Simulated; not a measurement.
**Run report: MoTe$_{2}$, single-point calculation**

- system: MoTe$_{2}$ (slab, 3 atoms in the cell)
- method: DFT PBE+D3(BJ), scalar-relativistic, plane waves, PAW, PAW set soft_1, no spin polarisation

Figures and captions count atoms from 1; the log counts them from 0 in places.

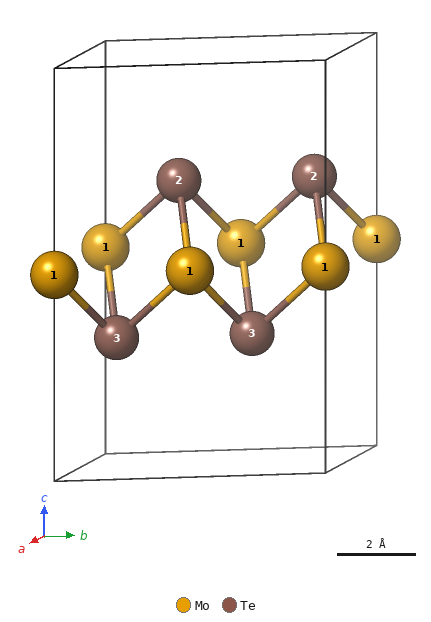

Figure 1. The input geometry (ball-and-stick view of the 1 × 2 repeat of the cell, with the vacuum cut short, seen slightly off an axis; atoms are numbered from 1 in the order of the input). Near neighbours in the crystal (not all of them lie inside the picture): Mo has 6 Te at 2.80 Å; Te has 3 Mo at 2.80 Å.

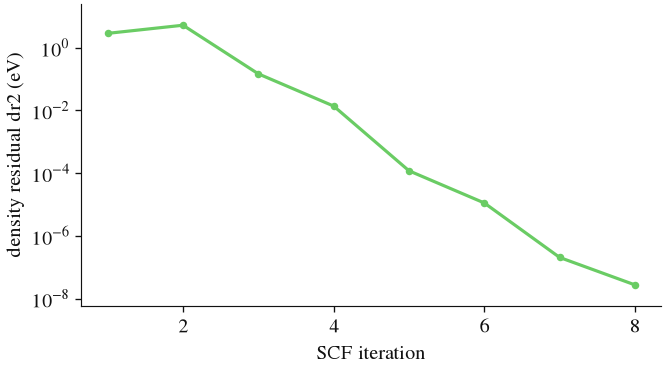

Figure 2. Convergence of the self-consistent field: density residual dr2 against the SCF iteration. The residual falls almost steadily, with no more than small rises.

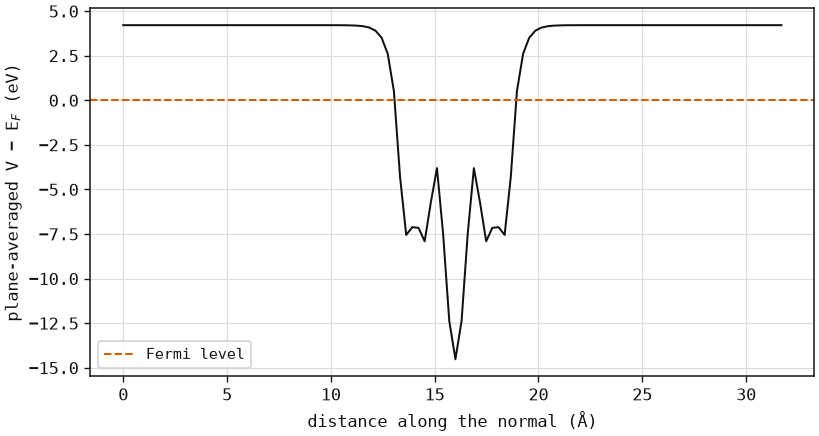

Figure 3. Plane average of the electrostatic potential energy of an electron across the cell, from the Fermi level. The vacuum level lies 4.21 eV above the Fermi level.

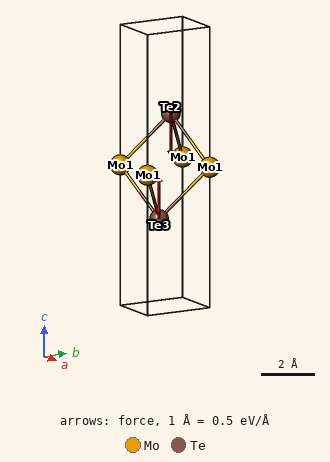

Figure 4. Forces on the atoms as red arrows (ball-and-stick view of the cell of the calculation, with the vacuum cut short, seen slightly off an axis; atoms are numbered from 1 in the order of the input). The largest act on Te2, Te3 (0.85 eV/Å). The geometry is not a stationary point of this energy.

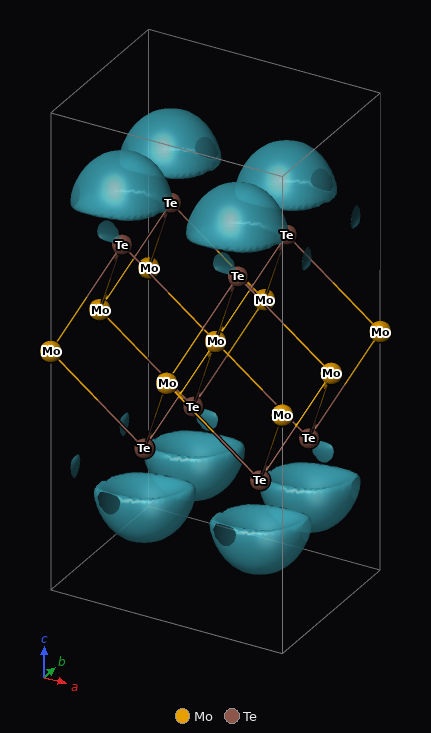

Figure 5. Isosurface of the ELF at 0.7 (cyan), seen slightly off an axis. Core shells and regions of very low density are left out. Sticks mark near contacts. Counts are for one cell; the picture repeats the cell along the surface. Along the contacts the grid gives the following. Te–Mo (2.80 Å): the ELF is about 0.50 at the midpoint. In a PAW calculation such maps are meaningful between the atoms, not at the nuclei.

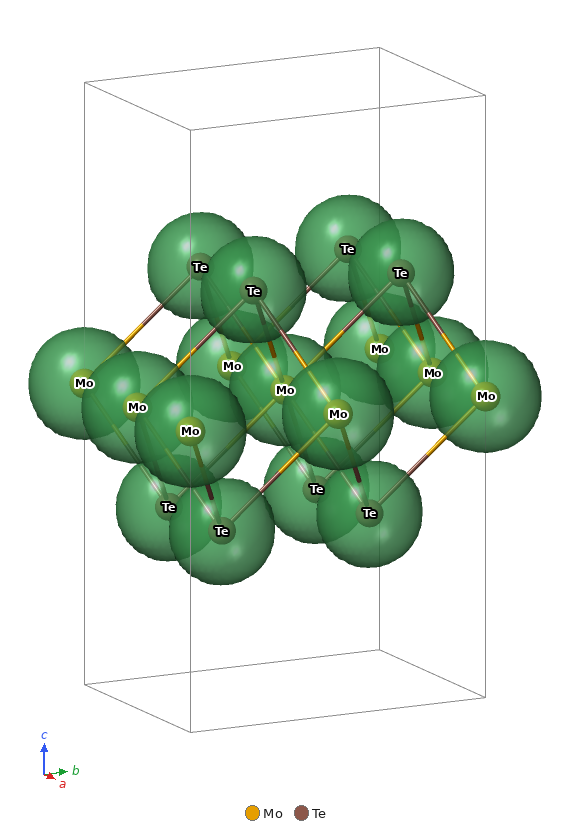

Figure 6. Isosurface of the valence pseudo-density at 0.8 e/Å³ (green), seen slightly off an axis. Sticks mark near contacts. At this value the density breaks into separate islands; it holds about 65 % of the electrons treated as valence (semicore included). It is pinched off along the Te–Mo (2.80 Å) contacts. On the grid the lowest density along these lines, outside the cores, is 0.38 e/Å³ (Te–Mo, 2.80 Å).

The input and output of the run follow.

Input file
```yaml
crystal:
  lattice:
    - [3.513, 0.0, 0.0]
    - [-1.7565, 3.0423472435, 0.0]
    - [0.0, 0.0, 32.0]
  atoms:
    - { symbol: Mo, position: [0.0, 0.0, 0.5] }
    - { symbol: Te, position: [0.3333333333, 0.6666666667, 0.560203125] }
    - { symbol: Te, position: [0.6666666667, 0.3333333333, 0.439796875] }
  periodic: [true, true, false]
basis:
  ecutwfc: 420
kpoints:
  mp_grid: { grid: [15, 15, 1] }
hamiltonian:
  xc: pbe
  pseudopotentials: { kind: paw, paw: { folder: soft_1 } }
  dispersion: d3bj
scf:
  occupations: { method: gaussian, width: 0.1 }
output:
  forces: true
  stress: true
  eigenvalues: true
  write_density: true
  write_potential: true
  elf: true
  volumetric_format: npy
```

Command:
```bash
dft run input.yaml --threads 1 --pin off --max-ram 3072MiB --backend cpu --events-out ev --progress --plain --runs-dir out
```

The program's output
```
Engine: dft, aarch64-unknown-linux-gnu
Pseudopotentials: kind: paw
Pseudopotential: Mo, paw, valence charge 14, recommended cutoff 420 eV (normal), [file]
Pseudopotential: Te, paw, valence charge 16, recommended cutoff 420 eV (normal), [file]
Functional definition: PBE
  parameter kappa = 0.804
  parameter beta = 0.06672455060314922
  exchange = pbe_x(kappa = kappa, mu = beta*pi^2/3)
  correlation = pbe_c(beta = beta)
Crystal: 3 atoms, lattice volume = 342.009 Å³
Basis set: ecut = 420 eV, 6665 PW (Γ), exchange–correlation on 48×48×432 points (8 copies of the dense FFT grid, shifted against one another)
Bands: 28, of which v1, the nominal top of the filled ones, is band 23 counted from 1 (22 counted from 0)
Symmetry: 12 space group operations
Space group: P-3m1 (ITA 164), of the structure as read, at distance tolerance 7.0e-5 Å
k-points: 27 of 225
Non-local potential: Mo, projectors of the file, l = 0: 3, l = 1: 2, l = 2: 2, l = 3: 1
Non-local potential: Te, projectors of the file, l = 0: 2, l = 1: 2, l = 2: 2, l = 3: 1
PAW form: soft (Blöchl's): semilocal exchange-correlation on the pseudo side does not see the compensation charge
PAW one-centre angular grid: Mo, 590 points (default); XC on 64 Gauss nodes
PAW one-centre angular grid: Te, 590 points (default); XC on 64 Gauss nodes
Initial density: superposition of atomic densities (neutral atoms: chi_scale 0, normalization atom)
Initial wavefunctions: pseudopotential atomic-orbital guess
Functional: x = pbe(κ = 0.804, μ = 0.2195149727645171), c = pbe(β = 0.06672455060314922)
SCF iter   1: F=—  HF=-18918.268823 eV  |F-HF|=—  |Δ(HF+E_count)|=         —  Δρ=2.39e-2  dr2=2.88e0  ethr=3.10e-3  ⟨swp⟩=15.7  Hψ=5863  notcnv=0
preconditioner: auto → LDOS  [insulator: Δε(μ)=0.168 eV  Ē_g=7.331 eV  σ=0.100 eV  W_gap=0.57  n_scr=18 (ndim 8)  ℏωp=8.5 eV  f_vac=0.744  D(μ)=0.82/eV (n_scr^D=6)  ε∞_Penn≈2.4  β→1.0]
SCF iter   2: F=—  HF=-18918.368328 eV  |F-HF|=—  |Δ(HF+E_count)|=   9.95e-2  Δρ=2.90e-2  dr2=5.23e0  ethr=3.10e-3  ⟨swp⟩=4.2  Hψ=2110  notcnv=0  defer=13
SCF iter   3: F=—  HF=-18917.573571 eV  |F-HF|=—  |Δ(HF+E_count)|=   7.95e-1  Δρ=4.26e-3  dr2=1.47e-1  ethr=3.10e-3  ⟨swp⟩=3.9  Hψ=1967  notcnv=0  defer=10
SCF iter   4: F=—  HF=-18917.562612 eV  |F-HF|=—  |Δ(HF+E_count)|=   1.10e-2  Δρ=1.15e-3  dr2=1.38e-2  ethr=3.19e-4  ⟨swp⟩=3.0  Hψ=1294  notcnv=0  defer=9
SCF iter   5: F=—  HF=-18917.559554 eV  |F-HF|=—  |Δ(HF+E_count)|=   3.06e-3  Δρ=2.45e-4  dr2=1.19e-4  ethr=3.00e-5  ⟨swp⟩=4.0  Hψ=1824  notcnv=0  defer=9
SCF iter   6: F=—  HF=-18917.559709 eV  |F-HF|=—  |Δ(HF+E_count)|=   1.55e-4  Δρ=6.15e-5  dr2=1.12e-5  ethr=2.59e-7  ⟨swp⟩=3.4  Hψ=1652  notcnv=0  defer=9
SCF iter   7: F=—  HF=-18917.559821 eV  |F-HF|=—  |Δ(HF+E_count)|=   1.12e-4  Δρ=1.05e-5  dr2=2.05e-7  ethr=2.43e-8  ⟨swp⟩=3.7  Hψ=1598  notcnv=0  defer=9
SCF iter   8: F=-18917.559822 eV  HF=-18917.559822 eV  |F-HF|=1.61e-8  |Δ(HF+E_count)|=   6.53e-7  Δρ=2.41e-6  dr2=2.73e-8  ethr=2.17e-10  ⟨swp⟩=24.4  Hψ=8625  notcnv=0
SCF 1 converged in 8 iterations: F = -18917.559822 eV  dr2 = 2.73e-8
  greatest PAW one-centre occupation: 0.999 electrons in one spin orbital (limit 2), on the Mo atom at site 0 (counted from 0), in its partial waves of l = 0
WARN: The output density's exchange-correlation potential varies sharply where the density is thin. Do not read a vacuum level from v_tot or v_xc, or from such a field of the output density. On a cell that repeats whose density bears no net charge and no dipole along the vacuum's axis use v_es (v_loc + v_h of the components); under efield.dipole_correction with no amplitude use v_es + v_field, which holds any external_charges[].barrier, or the levels of the report's work_function block, which leave it out; under a non-zero efield.amplitude the vacuum is tilted and has no level; on a cell that repeats and bears such a dipole with no correction it is tilted too, and efield.dipole_correction with no amplitude gives each side of its ramp a level where efield: is served; in a cell that repeats whose density bears a net charge (total_charge, or a fill off its count) it is curved and has none; of a slab under crystal.periodic whose density bears no net charge use v_es, which has a level on each side, short of where the two are joined; of another it falls or rises all the way out and has none; of a slab beside external_charges read slab_vacuum_level instead, which it has where they leave it neutral. The grid or the basis barely resolves most such structure, and the values can differ between equally converged runs; as a rule a tighter scf.convergence.dr2_threshold does not remove it. Where the density itself ripples (under the LDA too) a higher basis.ecutwfc lessens it. The files hold the spikes' plane waves up to the density's cutoff. Files: v_tot_of_output_density and the like, and their columns of v_z.tsv (output.write_potential); v_xc_of_output_density and the like, and their columns of v_comp_z.tsv (output.write_potential_components). Measured: with its Gaussian average of σ = 0.25 Å subtracted twice, the exchange-correlation potential is over 0.1 eV at 3 of the grid points where the equally averaged density (valence and model cores) is under 1e-3 e/Å³, and 0.142 eV at the most among them, at an averaged density of 6.0e-10 e/Å³. The input density's (outcome.potential() and, of a run that writes arrays, v_tot and v_xc) is over 0.1 eV, so measured, at 12 points of its own thin density, 0.125 eV at the most. See output.write_potential in the manual, Limitations
SCF converged after 8 iterations
Free energy (F): -18917.559822 eV
Harris-Foulkes:  -18917.559822 eV  (|F-HF|=1.61e-8)
Internal energy: -18917.555405 eV  (E = F + TS)
E sigma→0 (E₀):  -18917.557613 eV
Entropy (-TS):   -0.004417 eV (-1.472 meV/atom)
Fermi energy:    -4.212162 eV
--- Per-component energies (eV) ---
  E_band       = -1357.930233
  E_kinetic    = 763.097345
  E_local      = -112508.599772  (includes V_loc(G=0)·N_el)
  E_nonlocal   = 281.662593
  E_hartree    = 55739.556064
  E_xc         = -419.112524
  E_vxc        = -420.867973  (∫ρ·V_xc dr)
  E_paw        = -12554.967622  (= ΣΔE_a)
  E_vpaw       = -952.345037  (= ΣTr[D̂ρ^β])
  E_aug_tail   = 0.000226  (compensation charges beyond the density's cutoff)
  E_ewald      = 49781.975724
  E_disp       = -1.167440  (pairwise vdW)
  E_smearing   = -0.004417  (= −TS)
  E_closure    = 0.000000  (closes the sum)
  Σ components = -18917.559822   (vs F -18917.559822, Δ=0.00e0)
--- Forces (eV/Å), atoms counted from 1 ---
  atom   1  Mo    -0.00000000    -0.00000000     0.00000000
  atom   2  Te    -0.00000000     0.00000000    -0.85390688
  atom   3  Te     0.00000000     0.00000000     0.85390688
  max |Σ_I F_I| component: 2.31e-18 eV/Å
--- 2D stress c σ (N/m, compression-positive) ---
       -3.670285       0.000000       0.000000
        0.000000      -3.670285       0.000000
        0.000000       0.000000       0.000000
  P = ½ c Tr σ = -3.6703 N/m
--- Band table (eV; the first three rows and the last of 27) ---
  k-point 0: bands = ["-65.5682", "-41.3863", "-41.3863", "-41.3816", "-41.3816", "-41.3130", "-41.3130", "-41.3084", "-41.3084", "-41.2901", "-41.2893", "-39.6624", "-39.5727", "-39.5727", "-17.2743", "-16.6230", "-9.6523", "-7.0114", "-6.3541", "-6.3541", "-5.5493", "-4.8338", "-4.8338", "-2.7327", "-2.7327", "-0.8453", "-0.8453", "-0.7838"]
  k-point 1: bands = ["-65.5678", "-41.3862", "-41.3853", "-41.3820", "-41.3807", "-41.3134", "-41.3134", "-41.3093", "-41.3084", "-41.2897", "-41.2889", "-39.6603", "-39.5781", "-39.5738", "-17.2109", "-16.5776", "-9.5753", "-7.1768", "-6.3282", "-6.2636", "-5.5529", "-4.9440", "-4.9100", "-3.0365", "-2.7217", "-1.2776 (-1.2776°)", "-0.9446", "-0.6828"]
  k-point 2: bands = ["-65.5667", "-41.3856", "-41.3830", "-41.3825", "-41.3781", "-41.3147", "-41.3143", "-41.3113", "-41.3085", "-41.2886", "-41.2875", "-39.6542", "-39.5935", "-39.5770", "-17.0237", "-16.4441", "-9.3506", "-7.5075", "-6.2758", "-6.2070", "-5.6988", "-5.2354", "-5.0720", "-3.5282", "-2.7442", "-2.0500", "-1.1509", "-0.4522"]
  k-point 26: bands = ["-65.5581", "-41.3828", "-41.3700", "-41.3700", "-41.3700", "-41.3257", "-41.3214", "-41.3214", "-41.3127", "-41.2788", "-41.2788", "-39.6578", "-39.6578", "-39.6065", "-14.8792", "-14.8792", "-9.0885", "-8.8464", "-8.8464", "-7.8635", "-7.1985", "-7.1985", "-4.0907", "-4.0907", "-3.5117", "-1.9365", "-1.9365", "0.0173"]
  ° read free of the cell's end (the report's vacuum.weakly_bound_levels)
```

Key numbers

| quantity | value |
| --- | --- |
| outcome | converged |
| electrons treated | 46 |
| free energy | −18917.5598 eV |
| work function, top face | 4.21 eV |
| work function, bottom face | 4.21 eV |
| Fermi energy | −4.212 eV |
| gap on the k-point mesh | none (metallic) |
| work function (upper face) | 4.21 eV |
| largest force (length of the vector) | 0.854 eV/Å |
| hardware | 1 thread of Arm Neoverse N1, 24 GiB of memory available, shared host |
| wall time | 44 s |
| peak memory | 0.57 GiB |

Notes

Warnings of the run: the exchange-correlation potential is rough where the density is thin.
